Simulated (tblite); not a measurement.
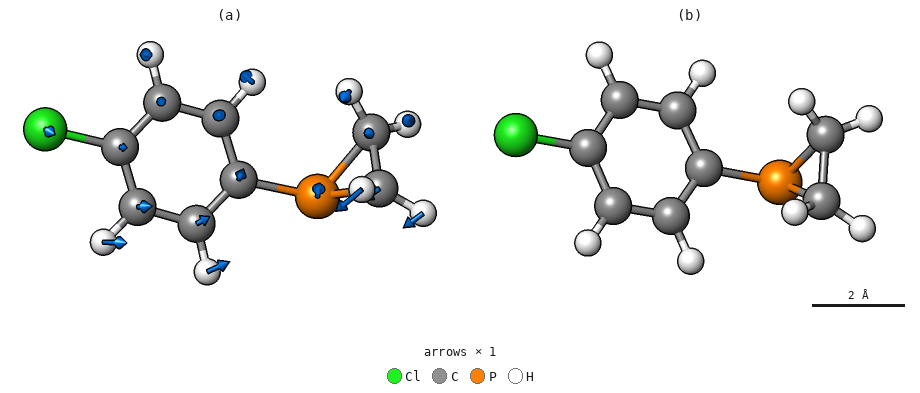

The structure of C₈H₈ClP before (left) and after (right) a relaxation, at one scale. The blue arrows give the displacements, at their true length.

A ball-and-stick model, seen face on.

Level of theory: GFN2-xTB geometry optimisation, gas phase in tblite. 

**Describe what moved and what it gained.**

Over 108 geometry steps the energy falls by 14.0 kcal/mol. The atom that moves furthest after the best rigid fit is an H atom (0.84 Å). Largest moves by element: H 0.84 Å, P 0.55 Å, C 0.51 Å, Cl 0.38 Å. Among the contacts that change: C–H 1.120 → 1.082 Å, C–C 1.360 → 1.390 Å, C–P 1.874 → 1.844 Å, C–Cl 1.748 → 1.730 Å. Among the angles between lasting bonds that change: C–P–C 118.3° → 98.3°, C–P–C 112.4° → 98.3°, P–C–H 113.1° → 117.8°. Groups turn about C–P by about 40°.

Run time: the GFN2-xTB geometry optimisation behind this (18 atoms in its input) took 1.1 s (wall time) on one thread of Arm Neoverse V1, with a peak memory of 0.18 GiB. The host was shared with other jobs.
